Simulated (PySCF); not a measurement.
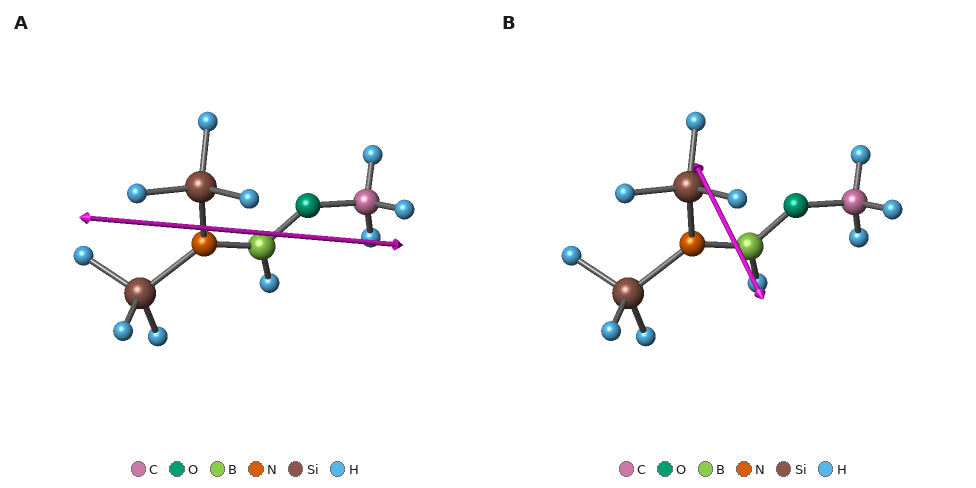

The double arrows show the directions of two transition dipoles from the ground state (lengths mean nothing). The geometry was computed by an optimisation with PBE0-D3(BJ)/def2-SVP. No frequency run is at hand to confirm it as a minimum. Method: TDDFT PBE0/def2-SVPD, vertical, gas phase, core orbitals frozen in the response (PySCF 2.14.0).

One belongs to singlet state 2 and one to singlet state 4. Which is which?

Answer. A: state 2, 6.93 eV (179 nm), oscillator strength 0.11, mainly HOMO → LUMO+1 (weight 0.97).
B: state 4, 7.61 eV (163 nm), oscillator strength 0.020, of mixed character, with the largest part HOMO → LUMO+3 (weight 0.45).

The TDDFT PBE0/def2-SVPD run behind this (16 atoms in its input) took 74 s on one thread (processor not recorded).
